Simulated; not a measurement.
**C2H2Cl4 (1,1,2,2-tetrachloroethane): B3LYP/6-31G(d) (Cartesian functions)**

Aim: the vertical singlet–triplet gap of C2H2Cl4 (1,1,2,2-tetrachloroethane) at B3LYP/6-31G* (Cartesian functions), from 2 runs. 

The calculation is run with an electronic-structure code.

40 further runs of the same task are left out: 40 set aside as unsound or not needed.

**1. Starting point**

The species is C2H2Cl4 (8 atoms), meant as a singlet with charge 0. As SMILES, `ClC(Cl)C(Cl)Cl`. Geometry: relaxed at PBE0-D4/def2-TZVP. This is one conformer, not always the lowest.

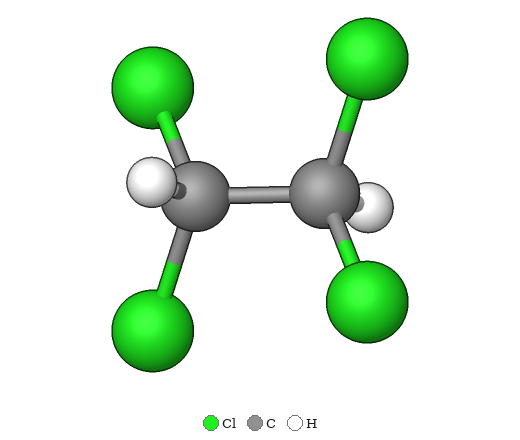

Viewed from a chosen angle; chlorine green, carbon grey, hydrogen white.

**2. A single-point energy at B3LYP/6-31G(d) (Cartesian functions)**

molecule.yaml

```yaml
crystal:
  periodic: [false, false, false]
  atoms:
    - {symbol: Cl, position_ang: [-0.169850, -2.078130, 0.534160]}
    - {symbol: C, position_ang: [0.547010, -0.512930, 0.141680]}
    - {symbol: Cl, position_ang: [1.610000, -0.675230, -1.258850]}
    - {symbol: C, position_ang: [-0.547010, 0.512930, -0.141670]}
    - {symbol: Cl, position_ang: [0.169870, 2.078120, -0.534170]}
    - {symbol: Cl, position_ang: [-1.609990, 0.675250, 1.258860]}
    - {symbol: H, position_ang: [1.152380, -0.198060, 0.988960]}
    - {symbol: H, position_ang: [-1.152390, 0.198070, -0.988950]}
basis:
  gaussian: {orbitals: "6-31G*"}
hamiltonian: {xc: {name: B3LYP}}
accuracy: high
output: {orbitals: {seedname: orbitals}}
```

On the command line:

```sh
$ dft run molecule.yaml --threads 1 --pin off --max-ram 3480MiB --events-out events.jsonl --progress --plain --runs-dir runs
```

Standard output:

```text
Warning: RAYON_NUM_THREADS=1 ignored (pool sized by the plan → 1); use --threads N
Functional definition: B3LYP
  name "B3LYP"
  parameter a0 = 0.2
  parameter ax = 0.72
  parameter ac = 0.81
  exchange = (1 - a0 - ax)*slater_x + ax*b88_x + a0*exact_x
  correlation = (1 - ac)*vwn_rpa_c + ac*lyp_c
2419 factors; integrals over basis functions are off by at most 4.6e-9 eV
mean field evaluation 1: about -52195.7199 eV, gradient 1.6e1 eV
mean field evaluation 2: about -52195.9102 eV, gradient 1.4e1 eV
mean field evaluation 4: about -52196.3435 eV, gradient 5.5e-1 eV
mean field evaluation 8: about -52196.4470 eV, gradient 4.5e-2 eV
mean field evaluation 16: about -52196.4471 eV, gradient 6.0e-6 eV
mean field -52196.44705131 eV, -1918.1840491129 hartree, gradient 8.8e-9 eV, S^2 0.000000; 0 other end points of the search recorded, 0 dependent functions left out
reference -52196.44709240 eV, -1918.1840506231 hartree; 41, 41 occupied and 69, 69 virtual orbitals, 2419 factors
Total energy: -52196.44709240 eV, -1918.1840506231 hartree
```

It took 8.7 s on 1 thread of Intel Xeon 6975P-C (Granite Rapids), shared host; peak memory 0.5 GiB.

**3. The triplet at the same level**

molecule.yaml

```yaml
crystal:
  periodic: [false, false, false]
  atoms:
    - symbol: Cl
      position_ang: [-0.169850, -2.078130, 0.534160]
    - symbol: C
      position_ang: [0.547010, -0.512930, 0.141680]
    - symbol: Cl
      position_ang: [1.610000, -0.675230, -1.258850]
    - symbol: C
      position_ang: [-0.547010, 0.512930, -0.141670]
    - symbol: Cl
      position_ang: [0.169870, 2.078120, -0.534170]
    - symbol: Cl
      position_ang: [-1.609990, 0.675250, 1.258860]
    - symbol: H
      position_ang: [1.152380, -0.198060, 0.988960]
    - symbol: H
      position_ang: [-1.152390, 0.198070, -0.988950]
basis:
  gaussian: {orbitals: "6-31G*"}
accuracy: high
hamiltonian: {xc: {name: B3LYP}}
total_charge: 0
magnetization: {spin_polarized: true, initial_magnetization: 2}
output: {orbitals: {seedname: orbitals}}
```

On the command line:

```sh
$ dft run molecule.yaml --threads 1 --pin off --max-ram 3480MiB --events-out events.jsonl --progress --plain --runs-dir runs
```

Standard output, cut to the lines that bear on the results:

```text
Warning: RAYON_NUM_THREADS=1 ignored (pool sized by the plan → 1); use --threads N
[... 2 set-up lines as earlier in the session ...]
[...]
2419 factors; integrals over basis functions are off by at most 4.6e-9 eV
[...]
mean field -52190.17458630 eV, -1917.9535402757 hartree, gradient 1.6e-8 eV, S^2 2.004624; 9 other end points of the search recorded, 0 dependent functions left out
reference -52190.17462822 eV, -1917.9535418163 hartree; 42, 40 occupied and 68, 70 virtual orbitals, 2419 factors
Total energy: -52190.17462822 eV, -1917.9535418163 hartree
```

Wall time 72 s (1 thread of Intel Xeon 6975P-C (Granite Rapids), shared host); peak memory 0.81 GiB.

**4. Results**

At B3LYP/6-31G* (Cartesian functions):

| quantity | value |
| --- | --- |
| singlet: total energy | -1918.18405 Eh |
| singlet: HOMO energy | -8.27 eV |
| singlet: LUMO energy | -0.59 eV |
| singlet: HOMO–LUMO gap | 7.68 eV |
| triplet: total energy | -1917.95354 Eh |
| triplet: HOMO energy (highest over α and β) | -2.22 eV |
| triplet: ⟨S²⟩ | 2.005 |
| vertical energy of the triplet above the singlet | 6.272 eV |

In words: At this shape the triplet lies 6.27 eV (145 kcal/mol) above the singlet.
